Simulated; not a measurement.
## Electronic structure of C3H3AlO in real space

Input

```
crystal:
  periodic: [false, false, false]
  atoms:
    - symbol: C
      position_ang: [-2.089435, -1.319404, -2.473034]
    - symbol: C
      position_ang: [-2.206596, -1.105547, -1.168097]
    - symbol: C
      position_ang: [-2.349083, -0.895114, 0.125259]
    - symbol: Al
      position_ang: [0.671853, -1.392009, -3.849993]
    - symbol: O
      position_ang: [-0.912067, -1.365788, -3.151440]
    - symbol: H
      position_ang: [-2.991013, -1.476979, -3.095426]
    - symbol: H
      position_ang: [-2.464576, 0.122147, 0.543199]
    - symbol: H
      position_ang: [-2.357339, -1.725386, 0.855612]
basis:
  gaussian:
    orbitals: def2-TZVPD
output:
  forces: true
  orbitals: {seedname: orbitals}
hamiltonian:
  xc: {name: PBE0}
```

Launched as:

```sh
dft run input.yaml --threads 1 --pin off --max-ram 2610MiB --events-out events.jsonl --progress --plain --runs-dir runs
```

Geometry: BLYP-D3(BJ)/def2-SVP.

Method: isolated molecule in a Gaussian basis; Kohn-Sham density functional theory, functional PBE0.

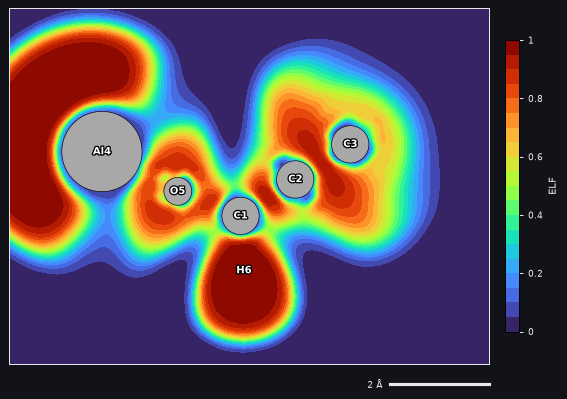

Figure 1. Electron localisation function on the plane of atoms O5, C1 and H6. Grey discs cover the atomic cores.

### What do the fields say about this system?

Atoms in the plane: C, Al, O and H. C–C (1.32 Å): the ELF peaks at about 0.90 between the atoms: a short, multiple covalent bond. C–O (1.36 Å): the ELF peaks at about 0.85 between the atoms: a polar covalent bond. Al–O (1.73 Å): the ELF peaks at about 0.80 in the valence shell of O, 0.6 Å from its nucleus, and is about 0.35 at the midpoint. C–H (1.11 Å): the ELF climbs to about 1 towards the hydrogen, as it does in any bond to H (a covalent bond by its length). The ELF also peaks beside O5, away from the bonds: lone-pair regions.

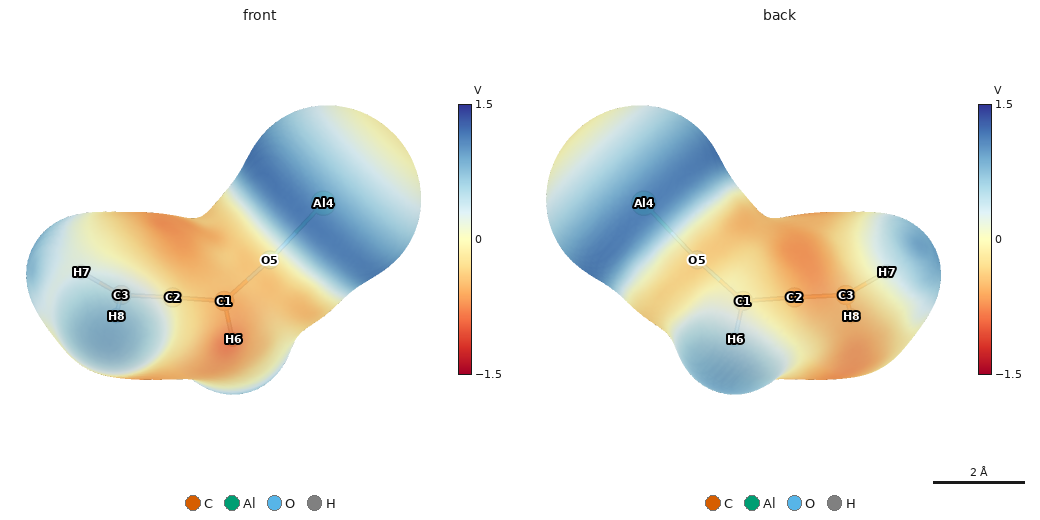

Figure 2. The electrostatic potential painted on the density surface at 0.002 e/bohr³, seen from the front and from behind; red is negative and blue positive.

### Where is the surface potential most negative and most positive?

The most negative region (about −0.7 V) lies over C1, C2 and C3, the most positive (about +1.2 V) over Al4.

### What dipole moment does the calculation give?

Its dipole moment is 0.25 D.

The run behind this (8 atoms in its input) took 24 s of wall time on one thread of Intel Xeon at 2.5 GHz (Skylake/Cascade Lake). The host was shared, so the time is rough. The program was a development build.
